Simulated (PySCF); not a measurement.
Run report: Si4H10, NMR shielding calculation

Si4H10, computed with GIAO PBE0/pcSseg-1 NMR shielding, non-relativistic, gas phase (PySCF 2.14.0).

The geometry comes from this level: GFN2-xTB, MD frame at 425 fs, 600 K. It belongs to a series of runs on one base structure; here: MD frame at 425 fs, 600 K. Figures and captions count atoms from 1; the log counts them from 0 in places.

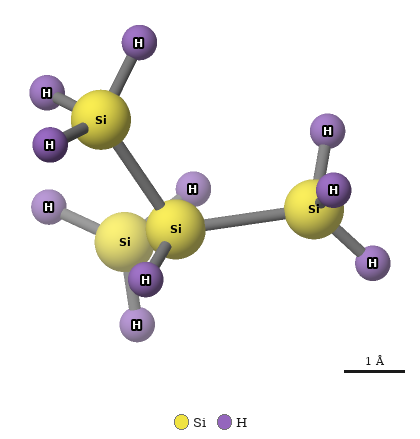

Figure 1. The input geometry (ball-and-stick view, seen at a tilt). Sticks are drawn by distance; a stretched bond gets none, so the picture shows separate pieces. Bond lengths as drawn: H–Si 1.43 to 1.53 Å and Si–Si 2.37 to 2.41 Å.

Input file
```
{"job": {"kind": "nmr", "xc": "PBE0", "basis": "pcSseg-1", "pop": false}, "charge": 0, "multiplicity": 1}
Si    -0.051000     1.206100    -2.155300
Si    -0.002200     0.029800     0.090100
Si     1.816500    -1.525200    -0.165900
Si    -2.101200    -0.976900     0.511900
H      1.071200     1.214400    -3.155500
H     -1.088600     0.169100    -2.575500
H     -0.652400     2.523800    -1.919900
H      0.684000     0.607400     1.300400
H      2.909700    -1.225300     0.797100
H      2.356300    -1.314900    -1.586400
H      1.474400    -2.907700    -0.494600
H     -2.219500    -2.095600    -0.365300
H     -1.883400    -1.785500     1.689300
H     -3.357200    -0.309800     0.688200
```

The first line tells a small driver script what to run in PySCF; the rest is the geometry in Å.

Run on 1 CPU thread, shared host.

Command:
```bash
OMP_NUM_THREADS=1 python <driver script> task.json out
```

Log
```
coarse grid: 12696 points
cycle   1  E = -1163.3533493833  dE = -4.005e-01  |g| = 1.732e-01  |ddm| = 3.206e+00
cycle   2  E = -1163.3590195328  dE = -5.670e-03  |g| = 9.906e-02  |ddm| = 3.945e-01
cycle   3  E = -1163.3618189319  dE = -2.799e-03  |g| = 2.337e-02  |ddm| = 1.907e-01
cycle   4  E = -1163.3620179187  dE = -1.990e-04  |g| = 7.329e-03  |ddm| = 5.016e-02
cycle   5  E = -1163.3620354204  dE = -1.750e-05  |g| = 1.557e-03  |ddm| = 1.302e-02
cycle   6  E = -1163.3620361792  dE = -7.588e-07  |g| = 2.899e-04  |ddm| = 2.842e-03
final grid: 101424 points
cycle   7  E = -1163.3817503598  dE = -9.409e-06  |g| = 2.099e-03  |ddm| = 1.437e-02
cycle   8  E = -1163.3817504664  dE = -1.066e-07  |g| = 1.325e-03  |ddm| = 3.680e-03
cycle   9  E = -1163.3817508625  dE = -3.961e-07  |g| = 2.954e-04  |ddm| = 2.152e-03
cycle  10  E = -1163.3817508975  dE = -3.495e-08  |g| = 3.915e-05  |ddm| = 5.234e-04
cycle  11  E = -1163.3817508978  dE = -3.754e-10  |g| = 9.914e-06  |ddm| = 7.175e-05
```

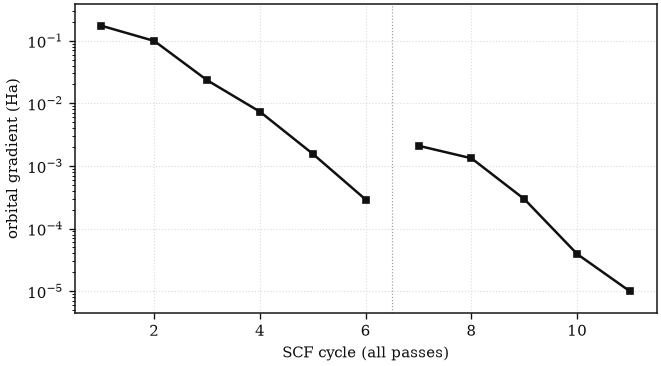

Figure 2. Convergence of the self-consistent field: orbital gradient against the SCF cycle. The dotted line marks the change from a coarse to the final integration grid. The first 6 cycles use a coarse grid, the final grid takes over at cycle 7, and the field converges after 11 cycles in all.

```
converged SCF energy = -1163.3817508978

GIAO shielding tensors (ppm)
atom      isotropic    diamagn.    paramagn.     s11        s22        s33       span
  0 Si     438.401     880.002    -441.601    381.454    437.918    495.832    114.379
  1 Si     467.998     881.362    -413.363    412.563    445.866    545.565    133.002
  2 Si     452.327     879.950    -427.623    407.208    426.070    523.704    116.496
  3 Si     469.223     880.575    -411.352    433.914    466.453    507.302     73.388
  4 H       27.302      28.924      -1.622     23.895     25.385     32.625      8.729
  5 H       27.010      29.378      -2.368     23.032     27.203     30.796      7.764
  6 H       27.391      29.310      -1.920     23.189     25.667     33.316     10.128
  7 H       27.300      30.234      -2.934     23.331     25.406     33.161      9.830
  8 H       27.528      28.762      -1.234     23.802     24.863     33.918     10.116
  9 H       27.171      29.294      -2.123     23.201     26.873     31.438      8.237
 10 H       27.532      29.232      -1.700     24.270     25.609     32.716      8.446
 11 H       28.673      30.215      -1.542     24.806     27.026     34.186      9.380
 12 H       28.376      29.753      -1.377     24.428     26.500     34.200      9.772
 13 H       28.650      29.438      -0.788     24.825     25.786     35.338     10.513
```

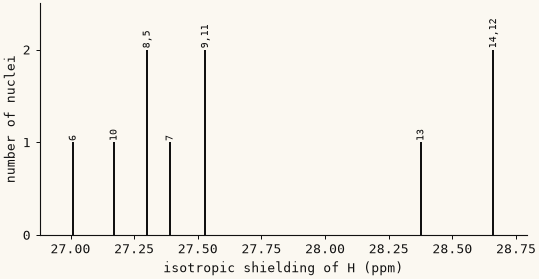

Figure 3. Isotropic shieldings of the hydrogen nuclei in this fixed geometry, labelled by atom number; shielding grows to the right, so chemical shift grows to the left. The least shielded is H6 (27.0 ppm), the most shielded H12 (28.7 ppm).

Key numbers

| quantity | value |
| --- | --- |
| outcome | converged |
| total energy | −1163.381751 hartree |
| HOMO | −7.51 eV |
| LUMO | −1.01 eV |
| dipole moment | 1.06 D |
| isotropic shielding, Si | 438.4 to 469.2 ppm |
| isotropic shielding, H | 27.0 to 28.7 ppm |
| wall time | 27 s |
| peak memory | 0.73 GiB |

Hardware used: one thread of Intel Xeon at 2.5 GHz. The machine was shared with other jobs.
